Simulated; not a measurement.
# Magnetic state of 1 ML Ni on Ta(001), 2 substrate layers from several starts

Aim: find out whether 1 ML Ni on Ta(001), 2 substrate layers carries moments, and which collinear order costs least.

Main program and level: unnamed code; LDA; plane-wave spin-polarised DFT, collinear, PAW, self-consistent single point; PAW set soft_1.

### Step 1. Set-up

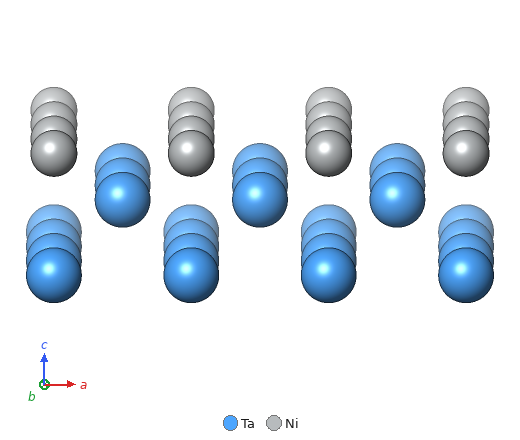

Start, viewed nearly edge on; tantalum blue, nickel light grey. 3×3×1 cells are drawn. Some periodic images of atoms are drawn too.

The cell holds 3 atoms: 2 Ta and 1 Ni. Its edges and angles: a = 3.303 Å, b = 3.303 Å, c = 16.946 Å, α = 90.0°, β = 90.0°, γ = 90.0°. pseudomorphic film on the measured substrate lattice, hard-sphere layer spacings, unrelaxed, 14 A of vacuum. Vacuum lies along c.

### Step 2. Start 1: ferro +

A self-consistent run from these starting moments shows which magnetic state they lead to.

All moments start parallel, the simplest order.

Contents of input.yaml:

```yaml
crystal:
  lattice:
    - [3.30256, 0.0, 0.0]
    - [0.0, 3.30256, 0.0]
    - [0.0, 0.0, 16.945775]
  atoms:
    - { symbol: Ta, position: [0.0, 0.0, 0.413082] }
    - { symbol: Ta, position: [0.5, 0.5, 0.510527] }
    - { symbol: Ni, position: [0.0, 0.0, 0.586918], spin: 1.0 }
magnetization:
  spin_polarized: true
kpoints:
  mp_grid: { grid: [10, 10, 1] }
hamiltonian:
  xc: lda
  pseudopotentials: { kind: paw, paw: { folder: soft_1 }, xc_functional: pbe }
scf:
  occupations: { method: fermi_dirac, width: 0.15 }
  lower_state_search: "off"
checkpoint:
  write: ground.run
  compress: false
  write_wavefunctions: false
  write_every: 100000
```

Launch:

```bash
$ dft run input.yaml --threads 4 --pin off --max-ram 8192MiB --backend cpu --events-out ev --progress --plain --runs-dir out
```

Numbers of over 12 decimals in the logs are rounded to 6 here.

Log:

```text
band count auto-derived: 28 (N_el = 44.0; filled up to band 22; 27 by the electrons, moments and atoms)
Engine: dft, aarch64-unknown-linux-gnu
Pseudopotentials: kind: paw
Pseudopotential: Ta, paw, valence charge 13, recommended cutoff 420 eV (normal), soft_1/Ta.paw
Pseudopotential: Ni, paw, valence charge 18, recommended cutoff 420 eV (normal), soft_1/Ni.paw
Functional definition: SPW92
  exchange = slater_x
  correlation = pw_c
Crystal: 3 atoms, lattice volume = 184.826 Å³
Basis set: ecut = 420 eV, 3633 PW (Γ)
Bands: 28, of which v1, the nominal top of the filled ones, is band 22 counted from 1 (21 counted from 0)
Symmetry: 8 space group operations
Space group: P4mm (ITA 99), of the structure as read, at distance tolerance 5.7e-5 Å
Magnetic group: BNS 99.163 (UNI 823), of the structure as read, at distance tolerance 5.7e-5 Å
k-points: 21 of 100
Non-local potential: Ta, projectors of the file, l = 0: 3, l = 1: 2, l = 2: 2, l = 3: 1
Non-local potential: Ni, projectors of the file, l = 0: 3, l = 1: 2, l = 2: 3, l = 3: 1
PAW form: soft (Blöchl's): semilocal exchange-correlation on the pseudo side does not see the compensation charge
PAW frozen core: Ta, regenerated for the run's functional, and the local potential with it (the file was generated under x = pbe(κ = 0.804, μ = 0.219515), c = pbe(β = 0.066725))
PAW frozen core: Ni, regenerated for the run's functional, and the local potential with it (the file was generated under x = pbe(κ = 0.804, μ = 0.219515), c = pbe(β = 0.066725))
PAW one-centre angular grid: Ta, 590 points (default); XC on 64 Gauss nodes
PAW one-centre angular grid: Ni, 590 points (default); XC on 64 Gauss nodes
Initial density: superposition of atomic densities (neutral atoms: chi_scale 0, normalization atom)
Starting moments: Σ|m| = 1 μB on 1 of 3 sites
Initial wavefunctions: pseudopotential atomic-orbital guess
Functional: x = slater, c = lda
SCF iter   1: F=—  HF=-25139.648805 eV  |F-HF|=—  |Δ(HF+E_count)|=         —  Δρ=7.35e-2 (↑2.37e-2 ↓7.35e-2)  dr2=3.74e1  dr2_m=1.31e0  M=0.277 μB ∫|m|=0.298 μB  β_m=0.30  ethr=3.10e-3  ⟨swp⟩=7.5  Hψ=5651  notcnv=0
preconditioner: auto → LDOS  [metal: Δε(μ)=0.015 eV  Ē_g=5.089 eV  σ=0.150 eV  W_gap=0.03  n_scr=30 (ndim 8)  ℏωp=12.2 eV  f_vac=0.596  D(μ)=3.49/eV (n_scr^D=8)]
spin=Collinear: LDOS preconditioning applied to the charge; magnetization (m = ρ↑ − ρ↓) channel mixes plain (no charge-response kernel on spin).
SCF iter   2: F=—  HF=-25136.858455 eV  |F-HF|=—  |Δ(HF+E_count)|=    2.79e0  Δρ=3.43e-2 (↑1.15e-2 ↓3.43e-2)  dr2=9.60e0  dr2_m=5.21e-1  M=0.259 μB ∫|m|=0.291 μB  β_m=0.30  ethr=3.10e-3  ⟨swp⟩=3.3  Hψ=2570  notcnv=0
SCF iter   3: F=—  HF=-25136.206010 eV  |F-HF|=—  |Δ(HF+E_count)|=   6.52e-1  Δρ=1.42e-2 (↑1.42e-2 ↓1.25e-2)  dr2=7.31e-1  dr2_m=2.25e-1  M=0.214 μB ∫|m|=0.300 μB  β_m=0.30  ethr=3.10e-3  ⟨swp⟩=2.8  Hψ=2115  notcnv=0
SCF iter   4: F=—  HF=-25136.171258 eV  |F-HF|=—  |Δ(HF+E_count)|=   3.48e-2  Δρ=1.63e-2 (↑6.11e-3 ↓1.63e-2)  dr2=5.68e-1  dr2_m=1.73e-1  M=0.172 μB ∫|m|=0.237 μB  β_m=0.30  ethr=1.66e-3  ⟨swp⟩=2.2  Hψ=1519  notcnv=0
SCF iter   5: F=—  HF=-25136.166138 eV  |F-HF|=—  |Δ(HF+E_count)|=   5.12e-3  Δρ=1.23e-2 (↑1.23e-2 ↓2.31e-3)  dr2=6.02e-1  dr2_m=7.26e-2  M=0.177 μB ∫|m|=0.257 μB  β_m=0.30  ethr=1.29e-3  ⟨swp⟩=2.2  Hψ=1774  notcnv=0
SCF iter   6: F=—  HF=-25136.150964 eV  |F-HF|=—  |Δ(HF+E_count)|=   1.52e-2  Δρ=6.71e-3 (↑6.71e-3 ↓5.89e-3)  dr2=1.11e-2  dr2_m=6.54e-2  M=0.141 μB ∫|m|=0.207 μB  β_m=0.30  ethr=1.29e-3  ⟨swp⟩=1.1  Hψ=1436  notcnv=0
SCF iter   7: F=—  HF=-25136.157980 eV  |F-HF|=—  |Δ(HF+E_count)|=   7.02e-3  Δρ=6.55e-3 (↑6.55e-3 ↓3.85e-3)  dr2=2.23e-2  dr2_m=4.56e-2  M=0.121 μB ∫|m|=0.183 μB  β_m=0.30  ethr=2.53e-5  ⟨swp⟩=2.4  Hψ=1912  notcnv=0
SCF iter   8: F=—  HF=-25136.160134 eV  |F-HF|=—  |Δ(HF+E_count)|=   2.15e-3  Δρ=5.13e-3 (↑5.13e-3 ↓3.83e-3)  dr2=8.35e-3  dr2_m=3.39e-2  M=0.102 μB ∫|m|=0.157 μB  β_m=0.30  ethr=2.53e-5  ⟨swp⟩=1.0  Hψ=1177  notcnv=0
Mixer restart at iter 8: flushing history
spin-set hold released at iteration 8 (site moments contracting): the magnetisation degrees of freedom join the quasi-Newton model from the next iteration; the mixer history was flushed
SCF iter   9: F=—  HF=-25136.161815 eV  |F-HF|=—  |Δ(HF+E_count)|=   1.68e-3  Δρ=4.07e-3 (↑4.07e-3 ↓3.61e-3)  dr2=2.40e-3  dr2_m=2.49e-2  M=0.086 μB ∫|m|=0.136 μB  β_m=0.45  ethr=1.90e-5  ⟨swp⟩=1.1  Hψ=1181  notcnv=0
[...]
SCF iter  14: F=—  HF=-25136.167088 eV  |F-HF|=—  |Δ(HF+E_count)|=   6.53e-6  Δρ=1.86e-5 (↑1.86e-5 ↓1.08e-5)  dr2=1.35e-6  dr2_m=1.46e-7  M=0.000 μB ∫|m|=0.001 μB  β_m=0.80  ethr=1.14e-8  ⟨swp⟩=2.1  Hψ=1613  notcnv=0
iter 15 did not close the SCF: its close was put off for a magnetic moment that had not settled (scf_convergence_deferred on its scf_iter line)
SCF iter  15: F=-25136.167088 eV  HF=-25136.167088 eV  |F-HF|=3.99e-8  |Δ(HF+E_count)|=   3.40e-7  Δρ=2.15e-6 (↑2.04e-6 ↓2.15e-6)  dr2=2.19e-8  dr2_m=6.35e-9  M=0.000 μB ∫|m|=0.000 μB  β_m=0.90  ethr=2.27e-10  ⟨swp⟩=1.9  Hψ=3243  notcnv=0
iter 16 did not close the SCF: its close was put off for a magnetic moment that had not settled (scf_convergence_deferred on its scf_iter line)
SCF iter  16: F=-25136.167088 eV  HF=-25136.167088 eV  |F-HF|=1.14e-8  |Δ(HF+E_count)|=   5.96e-8  Δρ=1.63e-6 (↑1.52e-6 ↓1.63e-6)  dr2=1.48e-8  dr2_m=1.18e-9  M=0.000 μB ∫|m|=0.000 μB  β_m=0.95  ethr=4.98e-11  ⟨swp⟩=1.1  Hψ=3346  notcnv=0
iter 17 did not close the SCF: its close was put off for a magnetic moment that had not settled (scf_convergence_deferred on its scf_iter line)
SCF iter  17: F=-25136.167088 eV  HF=-25136.167088 eV  |F-HF|=2.07e-9  |Δ(HF+E_count)|=   2.63e-9  Δρ=7.60e-7 (↑7.60e-7 ↓7.15e-7)  dr2=2.49e-9  dr2_m=2.14e-10  M=0.000 μB ∫|m|=0.000 μB  β_m=0.86  ethr=3.36e-11  ⟨swp⟩=1.0  Hψ=2910  notcnv=0
iter 18 did not close the SCF: its close was put off for a magnetic moment that had not settled (scf_convergence_deferred on its scf_iter line)
SCF iter  18: F=-25136.167088 eV  HF=-25136.167088 eV  |F-HF|=3.67e-10  |Δ(HF+E_count)|=  1.42e-10  Δρ=3.16e-7 (↑2.70e-7 ↓3.16e-7)  dr2=5.67e-10  dr2_m=5.03e-11  M=0.000 μB ∫|m|=0.000 μB  β_m=0.93  ethr=5.65e-12  ⟨swp⟩=1.1  Hψ=3098  notcnv=0
SCF iter  19: F=-25136.167088 eV  HF=-25136.167088 eV  |F-HF|=8.73e-11  |Δ(HF+E_count)|=  2.55e-10  Δρ=1.56e-7 (↑1.29e-7 ↓1.56e-7)  dr2=9.57e-11  dr2_m=1.13e-11  M=0.000 μB ∫|m|=0.000 μB  ethr=1.29e-12  ⟨swp⟩=1.0  Hψ=2929  notcnv=0
WARN: the starting moments were not kept: the SCF closed with an absolute magnetisation of 1.3e-5 μB, where they sum to 1 μB in size (1 site). That is at most 0.1 of that sum. Measured as dr2_m measures the in/out step, that magnetisation stands 1.9e-11 eV from none, at or under the dr2_threshold of 1.0e-7 eV: it is no larger than a step whose dr2_m would equal this threshold. The system may hold no moment; this SCF  [...]
SCF 1 converged in 19 iterations: F = -25136.167088 eV  dr2 = 9.57e-11
  greatest PAW one-centre occupation: 1.001 electrons in one spin orbital (limit 2), on the Ni atom at site 2 (counted from 0), in its partial waves of l = 1
SCF converged after 19 iterations
Magnetization: 0.0000 μB (22.0000 up, 22.0000 down)
Absolute magnetization: 0.0000 μB (∫|ρ↑−ρ↓|, with the PAW one-centre terms)
Spin contamination: 0.0000 ħ² per cell (⟨S²⟩ above its minimum at these occupations)
Per-site moments (μB) at R_I (Å): [(7.179461830758931e-6, 1.179792), (6.430369581745942e-7, 1.101398), (-3.838094186289948e-7, 1.101398)]
Free energy (F): -25136.167088 eV
Harris-Foulkes:  -25136.167088 eV  (|F-HF|=8.73e-11)
Internal energy: -25135.848946 eV  (E = F + TS)
E sigma→0 (E₀):  -25136.008017 eV
Entropy (-TS):   -0.318143 eV (-106.048 meV/atom)
Fermi energy:    1.454299 eV
--- Per-component energies (eV) ---
  E_band       = -1250.055411
  E_kinetic    = 1115.881961
  E_local      = -29685.789972  (includes V_loc(G=0)·N_el)
  E_nonlocal   = -121.076479
  E_hartree    = 14432.302566
  E_xc         = -740.612895
  E_vxc        = -602.578244  (∫ρ·V_xc dr)
  E_paw        = -17709.045803  (= ΣΔE_a)
  E_vpaw       = -821.099911  (= ΣTr[D̂ρ^β])
  E_aug_tail   = 0.001047  (compensation charges beyond the density's cutoff)
  E_ewald      = 7571.538512
  E_core_change = 0.952115  (= ΣΔE_core)
  E_smearing   = -0.318143  (= −TS)
  E_closure    = -0.000000  (closes the sum)
  Σ components = -25136.167088   (vs F -25136.167088, Δ=0.00e0)
```

The job ended after 6.9 s (4 threads of Arm Neoverse V2, shared host; peak memory 0.5 GiB; 25 s of CPU time).

In the SCF lines HF is the Harris–Foulkes energy and dr2 the Hartree energy of the density residual, in eV; the loop may stop once dr2 is under the threshold and the program's other checks hold. Hψ counts applications of the Hamiltonian.

The site moment vanishes on all atoms.

The run ends non-magnetic by the rule used here (no moment over 0.15 μB; the largest is 0.000).

### Step 3. Run 2 (antiferro q=(1/2,1/2,0) +−)

Wavevectors q are in fractions of the reciprocal vectors of the first cell as typed.

Now an order with opposed moments, at the same cutoff and smearing.

The cell is doubled to 6 atoms to hold this order.

input.yaml, the sections that differ from step 2:

```yaml
crystal:
  lattice:
    - [6.60512, 0.0, 0.0]
    - [3.30256, 3.30256, 0.0]
    - [0.0, 0.0, 16.945775]
  atoms:
    - { symbol: Ta, position: [0.0, 0.0, 0.413082] }
    - { symbol: Ta, position: [0.5, 0.0, 0.413082] }
    - { symbol: Ta, position: [0.0, 0.5, 0.510527] }
    - { symbol: Ta, position: [0.5, 0.5, 0.510527] }
    - { symbol: Ni, position: [0.0, 0.0, 0.586918], spin: 1.0 }
    - { symbol: Ni, position: [0.5, 0.0, 0.586918], spin: -1.0 }
kpoints:
  mp_grid: { grid: [5, 10, 1] }
# magnetization, hamiltonian, scf, checkpoint: as in step 2
```

Log:

```text
[...]
Crystal: 6 atoms, lattice volume = 369.652 Å³
Basis set: ecut = 420 eV, 7201 PW (Γ)
Bands: 56, of which v1, the nominal top of the filled ones, is band 44 counted from 1 (43 counted from 0)
Symmetry: 8 space group operations
[...]
k-points: 12 of 50
[...]
Starting moments: Σ|m| = 2 μB on 2 of 6 sites
Starting magnetic order: antiferromagnet; a translation exchanges its spin sublattices: spin-degenerate at every k-point
[...]
the translation (0.5, 0, 0) carries every atom to within crystal.symmetry.tolerance of an atom of its element with the starting moment reversed, but both spin channels are solved: the dense FFT box has an odd point count along it
SCF iter   1: F=—  HF=-50279.288052 eV  |F-HF|=—  |Δ(HF+E_count)|=         —  Δρ=5.51e-2 (↑5.51e-2 ↓5.51e-2)  dr2=7.47e1  dr2_m=2.79e0  M=0.000 μB ∫|m|=0.354 μB  β_m=0.30  ethr=3.10e-3  ⟨swp⟩=8.3  Hψ=6150  notcnv=0
[...]
SCF iter  23: F=-50272.334178 eV  HF=-50272.334178 eV  |F-HF|=2.57e-9  |Δ(HF+E_count)|=  6.18e-10  Δρ=4.48e-7 (↑4.18e-7 ↓4.48e-7)  dr2=2.84e-9  dr2_m=2.60e-12  M=-0.000 μB ∫|m|=0.000 μB  ethr=1.57e-12  ⟨swp⟩=1.0  Hψ=3375  notcnv=0
[...]
SCF 1 converged in 23 iterations: F = -50272.334178 eV  dr2 = 2.84e-9
[...]
SCF converged after 23 iterations
an eigenvalue changed by more than its tolerance at an iteration that met the thresholds in force, so the SCF went on 3 times, its first undamped step at iteration 20: the last check found none over its tolerance
Magnetization: -0.0000 μB (44.0000 up, 44.0000 down)
Absolute magnetization: 0.0000 μB (∫|ρ↑−ρ↓|, with the PAW one-centre terms)
[...]
Per-site moments (μB) at R_I (Å): [(1.5279416605943968e-6, 1.179792), (-1.5439500993950357e-6, 1.179792), (6.472040419082386e-9, 1.101398), (6.47204040903821e-9, 1.101398), (-4.887707108652816e-7, 1.101398), (4.118104560648084e-7, 1.101398)]
Free energy (F): -50272.334178 eV
[...]
Internal energy: -50271.697892 eV  (E = F + TS)
E sigma→0 (E₀):  -50272.016035 eV
Entropy (-TS):   -0.636285 eV (-106.048 meV/atom)
Fermi energy:    1.454296 eV
[...]
```

Elapsed: 21 s, on 4 threads; peak memory 0.93 GiB; 80 s of CPU time.

The site moment vanishes on all atoms.

The run ends non-magnetic by the rule used here (no moment over 0.15 μB; the largest is 0.000).

### Step 4. Results

| Property | Result |
| --- | --- |
| lowest state found | non-magnetic |
| starts that kept a moment | 0 of 2 |

**Reading.** None of the 2 starts keeps a moment, so these runs find no magnetism at this level; orders in larger cells may still exist. The runs' energies spread over under 0.001 meV an atom.

Caveats: Only free energies at a smearing of 0.15 eV are compared; with states at the Fermi level the differences shift at zero width. Only 1 distinct end states were reached, which is no proof of the ground state: further patterns and wavevectors are not in the ranking. The program's own search for lower states was off in the run that this rests on.

[Logs and program files are shortened in this print: banners, set-up blocks, solver, clock and traceback lines can be left out without a mark of their own.]

[Logs are printed without paths, hosts, clocks, repeated set-up lines and the standing remarks that a program may print on its own settings, such as how far it seeks lower states.]

[Hosts, paths, dates, database ids (printed as entryN), source tags and the programs' standing remarks are cut or masked in the printed files.]

[Where a cell is said to come from a database of computed structures, the database is the Materials Project.]
